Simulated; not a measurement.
System: ThP.

```
Th P
1.0
     2.88352   -2.88352    0.00000
     2.88352    2.88352    0.00000
     0.00000    0.00000    5.86047
Th P
2 2
Direct
  0.50000 0.50000 0.00000
  0.00000 0.00000 0.50000
  0.00000 0.00000 0.00000
  0.50000 0.50000 0.50000
```

Space group I4/mmm; a generated structure, not necessarily the stable one; built by placing these elements on a known structure type; computed pressure about 4 GPa in this cell; computed without spin polarisation.

Computed with DFT PBE, scalar-relativistic, plane waves, PAW.

Q: What will maps of the valence pseudo-density and electron localisation function show?

A: Th–P (2.88 Å): ρ is about 0.32 e/Å³ halfway; the ELF peaks at about 0.80 in the valence shell of P, 0.9 Å from its nucleus, and drops to about 0.25 between the two atoms.
Th–P (2.93 Å): the density is about 0.29 e/Å³ at the midpoint; the ELF peaks at about 0.80 in the valence shell of P, 0.9 Å from its nucleus, and drops to about 0.25 between the two atoms.

Q: Does the calculation make it a metal, or give it a gap?

A: It is metallic.

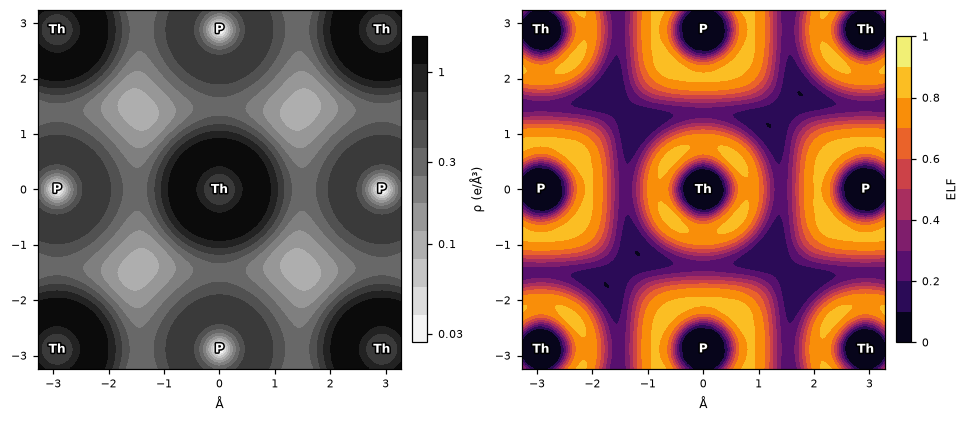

Computed valence pseudo-density and electron localisation function on the (11̄0) plane of the conventional cell, in this order. 

The density is the valence pseudo-density of a PAW calculation; it isn't the true density close to the nuclei.

Time and hardware: the PBE single point behind this (2 atoms in its input) took 3.2 s (wall time) on 2 threads of AMD EPYC 9R14 (Zen 4), with a peak memory of 0.48 GiB. Command: `dft run input.yaml --threads 2 --pin off --max-ram 5120MiB --backend cpu --events-out ev --progress --plain --runs-dir out`. The host was shared with other jobs. The program was a development build.
